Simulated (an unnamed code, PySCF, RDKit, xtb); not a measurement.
# SnPHF2: from the formula to a structure, part 2 of 2

Only the formula SnPHF2 is given. Aim: find the structure of lowest free energy at 298.15 K, then its properties.

xtb, the unnamed code and PySCF; isolated molecules. Earlier steps stand in the parts before.

**11. Putting it together**

Energies in kcal/mol from c643a; G adds the thermal terms to the CCSD(T)/def2-TZVP energy. The columns left of the relaxed level are at the tight-binding geometries.

```csv
label,SMILES,spin,GFN2-xTB,HF/STO-3G,r2SCAN-D4/def2-SVP,B3LYP-D3(BJ)/def2-SVP,HF/def2-TZVP,MP2/def2-TZVP,CCSD(T)/def2-TZVP,G,share at equilibrium,T1
c643a,[F][PH][Sn][F] ‡,singlet,0.0,0.0,0.0,0.0,0.0,0.0,0.0,0.0,98.0 %,0.017
c986,[F][PH][Sn][F] ‡,singlet,5.0,2.5,2.9,2.7,2.6,2.5,2.3,2.3,2.0 %,0.017
c324a,[F][Sn]([F])=[PH],singlet,33.7,36.4,19.2,14.7,17.7,8.6,9.5,10.3,< 0.1 %,0.018
```

‡ marks the bonded skeleton alone, with all bonds drawn single: no Lewis structure was assigned that passes a check against the bond lengths.

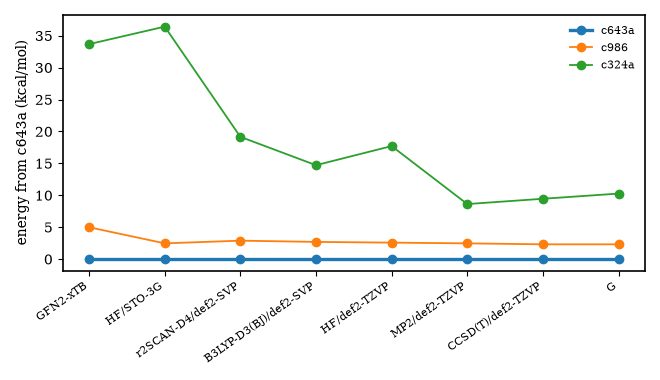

The finalists at each level, measured from c643a.

Lowest found: c643a, `[F][PH][Sn][F]` ‡, a singlet of point group C1. Bond lengths: F1–P3 1.659 Å, F2–Sn4 1.972 Å, P3–Sn4 2.639 Å, P3–H5 1.443 Å. Angles: F1–P3–Sn4 94.8°, F2–Sn4–P3 92.9°, F1–P3–H5 98.0°, Sn4–P3–H5 87.8°.

```xyz
5

F     0.1231    1.7478    0.1006
F    -2.2917   -2.1797    0.2275
P    -0.7536    0.6499   -0.7808
Sn   -1.6103   -0.6901    1.3253
H     0.2730   -0.3523   -0.9318
```

‡ marks the bonded skeleton alone, with all bonds drawn single: no Lewis structure was assigned that passes a check against the bond lengths.

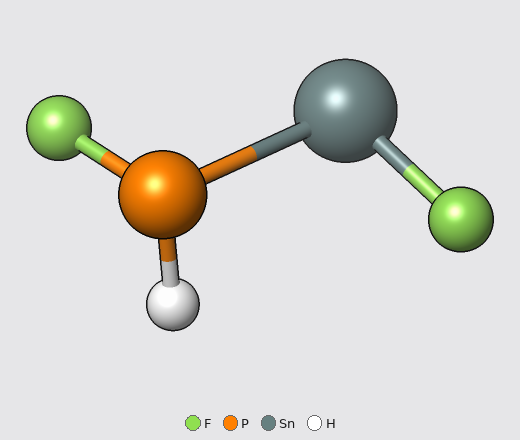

The lowest structure found, seen from a chosen angle (fluorine green, phosphorus orange, tin teal, hydrogen white).

**12. Density, orbitals and dipole (PBE0/def2-TZVPD)**

input.yaml

```yaml
crystal:
  periodic: [false, false, false]
  atoms:
    - {symbol: F, position_ang: [0.123125, 1.747765, 0.100567]}
    - {symbol: F, position_ang: [-2.291691, -2.179711, 0.227498]}
    - {symbol: P, position_ang: [-0.753600, 0.649857, -0.780801]}
    - {symbol: Sn, position_ang: [-1.610336, -0.690097, 1.325293]}
    - {symbol: H, position_ang: [0.273017, -0.352256, -0.931850]}
basis:
  gaussian: {orbitals: def2-TZVPD}
hamiltonian: {xc: {name: PBE0}}
output: {forces: true, orbitals: {seedname: orbitals}}
```

Command:

```bash
$ dft run input.yaml --threads 1 --pin off --max-ram 2610MiB --events-out events.jsonl --progress --plain --runs-dir runs
```

Standard output (excerpt; [...] marks lines left out):

```text
Warning: RAYON_NUM_THREADS=1 ignored (pool sized by the plan → 1); use --threads N
Functional definition: PBE0
  name "PBE0"
[...]
1225 factors; their error is unknown
[...]
mean field -20566.12597095 eV, -755.7911892116 hartree, gradient 2.5e-5 eV, S^2 0.000000; 0 other end points of the search recorded, 0 dependent functions left out
[...]
reference -20566.12601157 eV, -755.7911907044 hartree; 28, 28 occupied and 160, 160 virtual orbitals, 1225 factors
Total energy: -20566.12601157 eV, -755.7911907044 hartree
Atom 0 at     0.123125     1.747765     0.100567 Å, force    -0.275279    -0.426768    -0.380242 eV/Å
Atom 1 at    -2.291691    -2.179711     0.227498 Å, force     0.144265     0.318730     0.205991 eV/Å
Atom 2 at    -0.753600     0.649857    -0.780801 Å, force     0.295719     0.109601     0.560245 eV/Å
Atom 3 at    -1.610336    -0.690097     1.325293 Å, force    -0.055500    -0.180191    -0.450748 eV/Å
Atom 4 at     0.273017    -0.352256    -0.931850 Å, force    -0.109205     0.178627     0.064754 eV/Å
Dipole moment:     0.030130     0.058517     0.437746 e Å
```

It took 5.7 s on 1 thread of Intel Xeon 6975P-C (Granite Rapids), shared host.

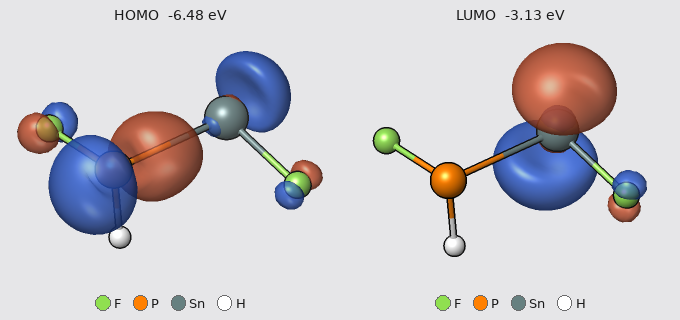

Frontier orbitals of this run, surfaces at ±0.2 Å^-3/2.

**13. Frequencies after a tight-binding relaxation (GFN2-xTB)**

start.xyz

```xyz
5
c643a
F      0.123125     1.747765     0.100567
F     -2.291691    -2.179711     0.227498
P     -0.753600     0.649857    -0.780801
Sn    -1.610336    -0.690097     1.325293
H      0.273017    -0.352256    -0.931850
```

Command:

```bash
$ xtb start.xyz --gfn 2 --ohess tight
```

Standard output (excerpt; [...] marks lines left out):

```text
* xtb version 6.7.1
[...]
          :  # basis functions                  29          :
[...]
          :  # electrons                        24          :
[...]
          :  Hamiltonian                  GFN2-xTB          :
[...]
          :  net charge                          0          :
          :  unpaired electrons                  0          :
[...]
   *** convergence criteria satisfied after 14 iterations ***
[...]
   *** GEOMETRY OPTIMIZATION CONVERGED AFTER 9 ITERATIONS ***
[...]
   *** convergence criteria satisfied after 3 iterations ***
[...]
         ::                     SUMMARY                     ::
         :::::::::::::::::::::::::::::::::::::::::::::::::::::
         :: total energy             -14.713345948640 Eh    ::
         :: gradient norm              0.000284258678 Eh/a0 ::
         :: HOMO-LUMO gap              2.370329666279 eV    ::
         ::.................................................::
         :: SCC energy               -14.726286295538 Eh    ::
         :: -> isotropic ES            0.025160724111 Eh    ::
         :: -> anisotropic ES         -0.002746336874 Eh    ::
         :: -> anisotropic XC         -0.002322096640 Eh    ::
         :: -> dispersion             -0.003206742634 Eh    ::
         :: repulsion energy           0.012940346898 Eh    ::
         :: add. restraining           0.000000000000 Eh    ::
         :: total charge              -0.000000000000 e     ::
         :::::::::::::::::::::::::::::::::::::::::::::::::::::
[...]
        12        2.0000           -0.3617220              -9.8430 (HOMO)
        13                         -0.2746140              -7.4726 (LUMO)
[...]
     #   Z          covCN         q      C6AA      α(0)
     1   9 F        0.740    -0.270    11.989     4.089
     2   9 F        0.698    -0.391    13.419     4.325
     3  15 P        2.634     0.146   155.586    22.525
     4  50 Sn       1.617     0.444   443.269    45.299
     5   1 H        0.975     0.071     2.074     2.251
[...]
          | TOTAL ENERGY              -14.713345948640 Eh   |
          | TOTAL ENTHALPY            -14.694773022961 Eh   |
          | TOTAL FREE ENERGY         -14.734475407341 Eh   |
          | GRADIENT NORM               0.000284270522 Eh/α |
[...]
```

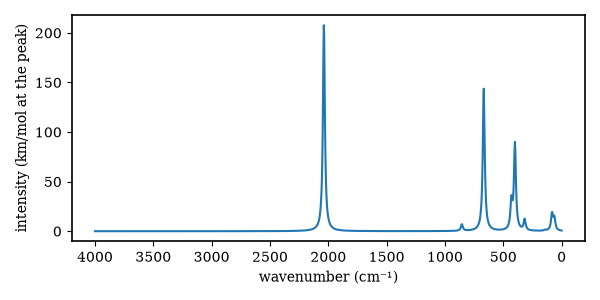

Harmonic infrared spectrum, unscaled, lines broadened by 10 cm⁻¹.

**14. Electronic excitations (TD-CAM-B3LYP/def2-SVPD)**

An in-house driver calls PySCF's response routines at TD-CAM-B3LYP/def2-SVPD; it has no typed input.

Standard output:

```text
coarse grid: 27512 points
cycle   1  E = -753.1811782984  dE = -2.060e+01  |g| = 2.646e+00  |ddm| = 8.919e+00
cycle   2  E = -705.3617411066  dE =  4.782e+01  |g| = 1.285e+01  |ddm| = 3.489e+01
cycle   3  E = -753.7387490731  dE = -4.838e+01  |g| = 1.874e+00  |ddm| = 3.397e+01
cycle   4  E = -755.1175755583  dE = -1.379e+00  |g| = 1.066e+00  |ddm| = 4.028e+00
cycle   5  E = -755.6768158207  dE = -5.592e-01  |g| = 1.792e-01  |ddm| = 1.833e+00
cycle   6  E = -755.6873765114  dE = -1.056e-02  |g| = 1.103e-01  |ddm| = 3.641e-01
cycle   7  E = -755.6908282803  dE = -3.452e-03  |g| = 4.732e-02  |ddm| = 1.308e-01
cycle   8  E = -755.6917641310  dE = -9.359e-04  |g| = 1.259e-02  |ddm| = 9.258e-02
cycle   9  E = -755.6919259421  dE = -1.618e-04  |g| = 5.032e-03  |ddm| = 4.641e-02
cycle  10  E = -755.6919556203  dE = -2.968e-05  |g| = 3.624e-03  |ddm| = 1.730e-02
cycle  11  E = -755.6919644141  dE = -8.794e-06  |g| = 1.458e-03  |ddm| = 7.687e-03
final grid: 54552 points
cycle  12  E = -755.6920690550  dE = -2.847e-06  |g| = 1.748e-03  |ddm| = 5.619e-03
cycle  13  E = -755.6920693835  dE = -3.285e-07  |g| = 2.560e-03  |ddm| = 3.884e-03
cycle  14  E = -755.6920705939  dE = -1.210e-06  |g| = 2.846e-04  |ddm| = 1.631e-03
cycle  15  E = -755.6920708194  dE = -2.255e-07  |g| = 1.897e-04  |ddm| = 1.628e-03
cycle  16  E = -755.6920708925  dE = -7.310e-08  |g| = 3.446e-05  |ddm| = 1.382e-03
cycle  17  E = -755.6920708930  dE = -5.473e-10  |g| = 1.516e-05  |ddm| = 9.165e-05
converged SCF energy = -755.6920708930

Static polarisability (au): isotropic 73.172, principal 54.768 60.649 104.097

Singlet excitations
state   eV       nm        f      main configurations
  1   2.1944    565.0   0.00754   H->L 0.98
  2   3.6876    336.2   0.03834   H->L+1 0.89
  3   4.8546    255.4   0.01121   H-1->L 0.87, H->L+2 0.10
  4   5.2672    235.4   0.00855   H->L+3 0.76, H->L+4 0.14
  5   5.8048    213.6   0.21146   H->L+2 0.38, H->L+4 0.28, H-1->L+1 0.16
  6   5.9075    209.9   0.31000   H->L+4 0.43, H-2->L 0.14, H->L+2 0.14
  7   5.9593    208.1   0.02622   H-2->L 0.52, H-1->L+1 0.36
  8   6.1367    202.0   0.47912   H->L+2 0.28, H-1->L+1 0.28, H-2->L 0.27

Triplet excitations (Tamm-Dancoff, eV): 1.6066 2.9917 4.2153
```

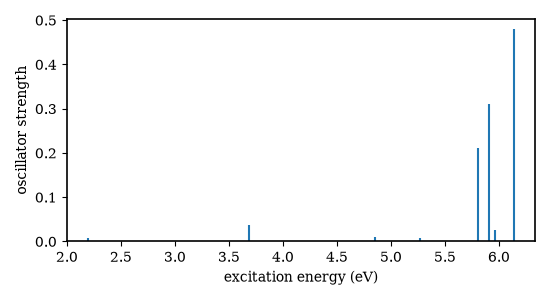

Vertical excitations as sticks.

The roots found:

```csv
excited state,energy (eV),strength
1,2.194,0.0075
2,3.688,0.0383
3,4.855,0.0112
4,5.267,0.0086
5,5.805,0.2115
6,5.907,0.3100
7,5.959,0.0262
8,6.137,0.4791
```

**15. The cation at the same geometry (PBE0/def2-TZVPD)**

input.yaml: that of step 12 with these lines changed.

```diff
@@ -1 +1,4 @@
+basis:
+  gaussian:
+    orbitals: def2-TZVPD
 crystal:
@@ -8,5 +11,7 @@
     - {symbol: H, position_ang: [0.273017, -0.352256, -0.931850]}
-basis:
-  gaussian: {orbitals: def2-TZVPD}
-hamiltonian: {xc: {name: PBE0}}
-output: {forces: true, orbitals: {seedname: orbitals}}
+total_charge: 1
+magnetization:
+  spin_polarized: true
+  initial_magnetization: 1
+hamiltonian:
+  xc: {name: PBE0}
```

Command:

```bash
$ dft run input.yaml --threads 1 --pin off --max-ram 2610MiB --events-out events.jsonl --progress --plain --runs-dir runs
```

Standard output:

```text
Warning: RAYON_NUM_THREADS=1 ignored (pool sized by the plan → 1); use --threads N
[... 2 set-up lines as earlier in the session ...]
  parameter a = 0.25
  parameter kappa = 0.804
  parameter beta = 0.06672455060314922
  exchange = (1 - a)*pbe_x(kappa = kappa, mu = beta*pi^2/3) + a*exact_x
  correlation = pbe_c(beta = beta)
1225 factors; their error is unknown
mean field evaluation 1: about -20543.3159 eV, gradient 6.8e1 eV
mean field evaluation 2: about -20327.2102 eV, gradient 2.0e2 eV
mean field evaluation 4: about -20556.4488 eV, gradient 2.0e1 eV
mean field evaluation 8: about -20557.5570 eV, gradient 2.1e-1 eV
mean field evaluation 16: about -20557.6761 eV, gradient 1.0e-3 eV
mean field -20557.67611725 eV, -755.4806628155 hartree, gradient 8.8e-5 eV, S^2 0.763598; 0 other end points of the search recorded, 0 dependent functions left out
reference -20557.67616011 eV, -755.4806643908 hartree; 28, 27 occupied and 160, 161 virtual orbitals, 1225 factors
Total energy: -20557.67616011 eV, -755.4806643908 hartree
```

Wall time 7.2 s (1 thread of Intel Xeon 6975P-C (Granite Rapids), shared host); peak memory 0.54 GiB.

Difference from the parent: 8.45 eV.

**16. The anion at the same geometry (PBE0/def2-TZVPD)**

input.yaml: that of step 15 with these lines changed.

```diff
@@ -1,4 +1 @@
-basis:
-  gaussian:
-    orbitals: def2-TZVPD
 crystal:
@@ -11,3 +8,6 @@
     - {symbol: H, position_ang: [0.273017, -0.352256, -0.931850]}
-total_charge: 1
+basis:
+  gaussian:
+    orbitals: def2-TZVPD
+total_charge: -1
 magnetization:
@@ -16,2 +16,4 @@
 hamiltonian:
-  xc: {name: PBE0}
+  xc: pbe0
+scf:
+  lower_state_search: "off"
```

Command:

```bash
$ dft run input.yaml --threads 1 --pin off --max-ram 2610MiB --events-out events.jsonl --progress --plain --runs-dir runs
```

Standard output (excerpt; [...] marks lines left out):

```text
Warning: RAYON_NUM_THREADS=1 ignored (pool sized by the plan → 1); use --threads N
[... 2 set-up lines as earlier in the session ...]
[...]
1225 factors; their error is unknown
[...]
mean field -20567.52658331 eV, -755.8426607664 hartree, gradient 3.0e-6 eV, S^2 0.755281; 0 other end points of the search recorded, 0 dependent functions left out
reference -20567.52661942 eV, -755.8426620934 hartree; 29, 28 occupied and 159, 160 virtual orbitals, 1225 factors
Total energy: -20567.52661942 eV, -755.8426620934 hartree
Checks for a lower state left out: stability, starts, cluster_reference, orbital_swaps, neighbouring_geometries, increment
```

Wall time 5.4 s (1 thread of Intel Xeon 6975P-C (Granite Rapids), shared host).

Parent less the species with the added electron: 1.40 eV.

**17. The triplet at the same geometry (PBE0/def2-TZVPD)**

input.yaml: that of step 16 with these lines changed.

```diff
@@ -11,9 +11,6 @@
     orbitals: def2-TZVPD
-total_charge: -1
 magnetization:
   spin_polarized: true
-  initial_magnetization: 1
+  initial_magnetization: 2
 hamiltonian:
   xc: pbe0
-scf:
-  lower_state_search: "off"
```

Command:

```bash
$ dft run input.yaml --threads 1 --pin off --max-ram 2610MiB --events-out events.jsonl --progress --plain --runs-dir runs
```

Standard output (excerpt; [...] marks lines left out):

```text
Warning: RAYON_NUM_THREADS=1 ignored (pool sized by the plan → 1); use --threads N
[... 7 set-up lines as earlier in the session ...]
1225 factors; their error is unknown
mean field evaluation 1: about -20559.5776 eV, gradient 3.6e1 eV
mean field evaluation 2: about -20526.4373 eV, gradient 1.0e2 eV
mean field evaluation 4: about -20564.0999 eV, gradient 7.4e0 eV
mean field evaluation 8: about -20564.3683 eV, gradient 2.1e-1 eV
mean field evaluation 16: about -20564.4893 eV, gradient 2.4e-3 eV
mean field -20564.48929913 eV, -755.7310426315 hartree, gradient 2.6e-5 eV, S^2 2.013814; 2 other end points of the search recorded, 0 dependent functions left out
reference -20564.48934105 eV, -755.7310441722 hartree; 29, 27 occupied and 159, 161 virtual orbitals, 1225 factors
Total energy: -20564.48934105 eV, -755.7310441722 hartree
```

Run time: 9 s. Hardware: 1 thread of Intel Xeon 6975P-C (Granite Rapids), shared host; peak memory 0.54 GiB.

It lies 1.64 eV above the singlet.

**18. Stability of the closed-shell solution (PBE0/def2-SVP)**

geometry.xyz

```xyz
5
F2HPSn
F      0.123125     1.747765     0.100567
F     -2.291691    -2.179711     0.227498
P     -0.753600     0.649857    -0.780801
Sn    -1.610336    -0.690097     1.325293
H      0.273017    -0.352256    -0.931850
```

run.py

```python
from pyscf import gto, dft

mol = gto.M(
    atom='geometry.xyz',
    ecp={'Sn': 'def2-svp'},
    max_memory=1860,
    verbose=3,
    basis='def2-svp',
    charge=0,
    spin=0,
)

myscf = dft.RKS(mol, xc='pbe0')
myscf = myscf.density_fit(auxbasis='def2-universal-jkfit')
myscf.max_cycle = 100
myscf.grids.level = 3
myscf.kernel()
if not myscf.converged:
    myscf = myscf.newton().run(myscf.mo_coeff, myscf.mo_occ)

e_tot = myscf.e_tot
print('E = %.10f Eh' % e_tot)
mo_i, mo_e, stable_i, stable_e = myscf.stability(internal=True, external=True, return_status=True)
print('stable: internal', stable_i, 'external', stable_e)
```

Command:

```bash
$ OMP_NUM_THREADS=1 python run.py
```

Standard output:

```text
converged SCF energy = -755.397283472021
E = -755.3972834720 Eh
<class 'pyscf.df.df_jk.DFRKS'> wavefunction is stable in the internal stability analysis
<class 'pyscf.df.df_jk.DFRKS'> wavefunction is stable in the real -> complex stability analysis
<class 'pyscf.df.df_jk.DFRKS'> wavefunction is stable in the RHF/RKS -> UHF/UKS stability analysis
stable: internal True external True
```

**19. Outcome**

What follows sums up all 2 parts.

| quantity | value |
| --- | --- |
| lowest structure found | [F][PH][Sn][F] ‡, singlet, C1 |
| next finalist | [F][PH][Sn][F] ‡, singlet, 2.3 kcal/mol higher in G |
| share at equilibrium, among the finalists | 98.0 % |
| funnel | 25 starts, 11 minima at GFN2-xTB, 8 screening runs, 5 relaxed, 3 ranked |
| harmonic wavenumbers, lowest and highest (B3LYP-D3(BJ)/def2-SVP) | 53 and 2285 cm⁻¹ |
| rotational constants, same geometry | 0.2074, 0.05256, 0.04247 cm⁻¹ |
| dipole moment (PBE0/def2-TZVPD) | 2.13 D |
| HOMO energy (PBE0/def2-TZVPD) | -6.48 eV |
| LUMO energy (PBE0/def2-TZVPD) | -3.13 eV |
| HOMO–LUMO gap (PBE0/def2-TZVPD) | 3.36 eV |
| lowest excitation (TD-CAM-B3LYP/def2-SVPD) | 2.19 eV (f = 0.008) |
| strongest of the states computed, same level | 6.14 eV (f = 0.479) |
| lowest triplet excitation, same level, Tamm-Dancoff | 1.61 eV |
| vertical ionisation energy | 8.45 eV |
| vertical electron affinity | 1.40 eV |
| vertical triplet less singlet | +1.64 eV |

**Reading.** The lowest structure found is `[F][PH][Sn][F]` ‡. The next finalist is drawn with the same bonds. GFN2-xTB, HF/STO-3G, r2SCAN-D4/def2-SVP, B3LYP-D3(BJ)/def2-SVP, HF/def2-TZVP and MP2/def2-TZVP already put its bonding pattern lowest among the structures in one piece. Spin-orbit coupling, which matters for elements this heavy, is left out. The search is not exhaustive (a finite list of starts, one conformer a finalist), so a lower isomer can't be ruled out.

‡ marks the bonded skeleton alone, with all bonds drawn single: no Lewis structure was assigned that passes a check against the bond lengths.
